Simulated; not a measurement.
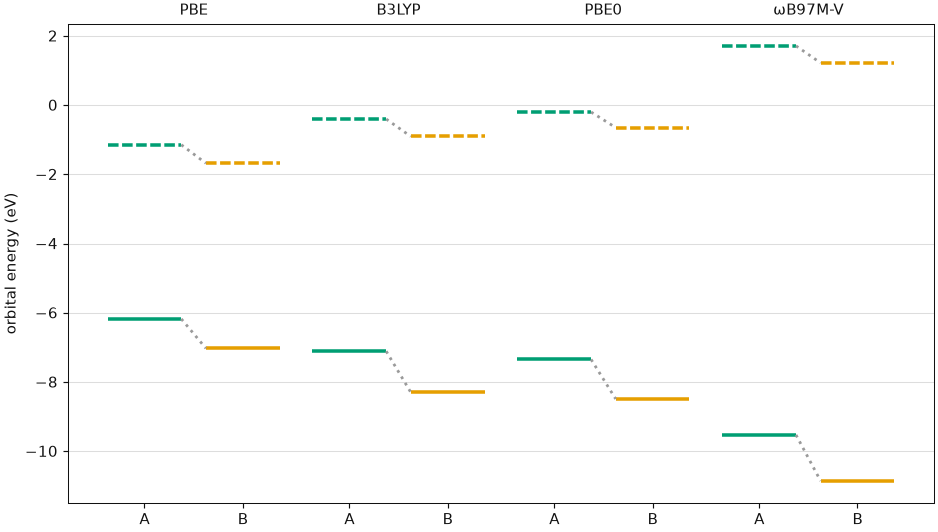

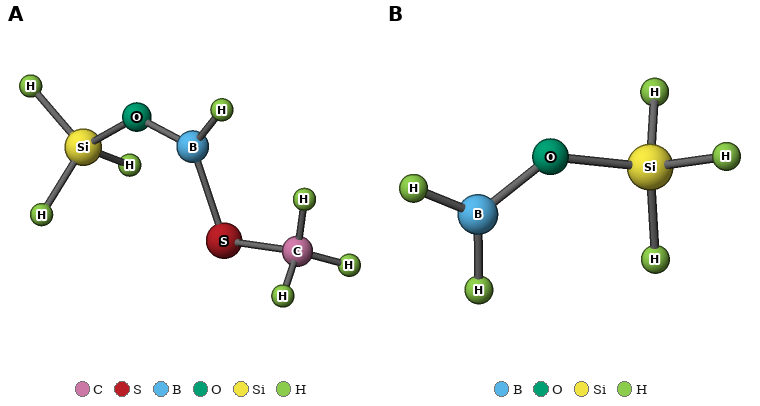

One change: A, CH₇BOSSi (SMILES CSBO[SiH3]), becomes B, BSiH₅O (SMILES BO[SiH3]). CH₃S (bound through S) on B is replaced by H. HOMO (solid) and LUMO (dashed) computed in def2-TZVPP at PBE0-D4/def2-TZVP geometries, both minima by their frequencies, gas phase. Empty levels above zero depend strongly on the basis.

What does the change do to HOMO and LUMO?

PBE: the HOMO falls by 0.85 eV, the LUMO falls by 0.53 eV, and the separation goes from 5.03 to 5.35 eV. B3LYP: the HOMO falls by 1.19 eV, the LUMO falls by 0.50 eV, and the separation goes from 6.71 to 7.39 eV. PBE0: the HOMO falls by 1.14 eV, the LUMO falls by 0.45 eV, and the separation goes from 7.15 to 7.84 eV. ωB97M-V: the HOMO falls by 1.33 eV, the LUMO falls by 0.49 eV, and the separation goes from 11.24 to 12.08 eV.

Do the functionals agree on the effect?

They agree on the direction for both levels; the HOMO shift lies between −1.33 and −0.85 eV and the LUMO shift between −0.53 and −0.45 eV, while the separations themselves differ by up to 6.7 eV between functionals.

Caveats: one conformer of each flexible molecule.
